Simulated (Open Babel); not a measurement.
**Conformers calculation of CH8S2Si2**

System: CH8S2Si2.
Method: MMFF94 (Open Babel 3.2.1).

The geometry: force field.

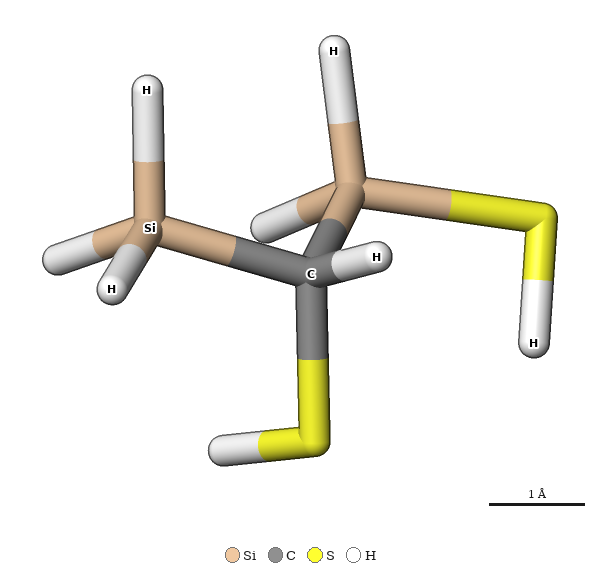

Figure 1. The structure as given in the input (stick view, seen at a tilt).

Input (input.sdf):
```

     RDKit          3D

 13 12  0  0  0  0  0  0  0  0999 V2000
   -1.4476   -0.0497    1.0977 Si  0  0  0  0  0  4  0  0  0  0  0  0
   -0.1391    0.6893    0.0509 C   0  0  1  0  0  0  0  0  0  0  0  0
    1.2470    1.1586    1.0946 S   0  0  0  0  0  0  0  0  0  0  0  0
    0.4131   -0.6293   -1.1351 Si  0  0  0  0  0  4  0  0  0  0  0  0
    1.7769    0.1094   -2.5611 S   0  0  0  0  0  0  0  0  0  0  0  0
   -1.9843    1.0149    2.0644 H   0  0  0  0  0  0  0  0  0  0  0  0
   -1.0138   -1.1939    1.8551 H   0  0  0  0  0  0  0  0  0  0  0  0
   -2.6232   -0.3818    0.2472 H   0  0  0  0  0  0  0  0  0  0  0  0
   -0.4685    1.6064   -0.4335 H   0  0  0  0  0  0  0  0  0  0  0  0
    1.4999   -0.0412    1.6994 H   0  0  0  0  0  0  0  0  0  0  0  0
    0.9588   -1.7911   -0.4128 H   0  0  0  0  0  0  0  0  0  0  0  0
   -0.8024   -1.1215   -1.9006 H   0  0  0  0  0  0  0  0  0  0  0  0
    2.6036    0.5951   -1.6515 H   0  0  0  0  0  0  0  0  0  0  0  0
  2  1  1  0
  3  2  1  0
  4  2  1  0
  5  4  1  0
  6  1  1  0
  7  1  1  0
  8  1  1  0
  2  9  1  6
 10  3  1  0
 11  4  1  0
 12  4  1  0
 13  5  1  0
M  END
$$$$
```

Run on 1 thread of Intel Xeon (Sapphire Rapids), 192 GiB of memory available, shared host.

Launch command:
```bash
obabel input.sdf -O result.xyz --confab --conf 1000 --ecutoff 10 --rcutoff 0.2 --verbose
```

What the program printed:
```
**Starting Confab 1.1.0
**To support, cite Journal of Cheminformatics, 2011, 3, 8.
..Input format = sdf
..Output format = xyz
..RMSD cutoff = 0.2
..Energy cutoff = 10
..Conformer cutoff = 1000
..Write input conformation? False
..Verbose? True

**Molecule 1
..title =
..number of rotatable bonds = 1
....rotor 1 from 4 to 2 has 3 values
..tot conformations = 3
..tot confs tested = 3
..below energy threshold = 3
....tree size = 10 confs = 3
....new tree size = 10 confs = 3
..generated 3 conformers

0 molecules converted
```

Results in brief:

```json
{"quantity": "outcome", "value": "converged"}
{"quantity": "peak memory", "value": "0.07 GiB"}
```

The Open Babel run behind this (13 atoms in its input) needed 0.06 s (wall time) on one thread of Intel Xeon Platinum 8488C (Sapphire Rapids). The machine was shared with other jobs.
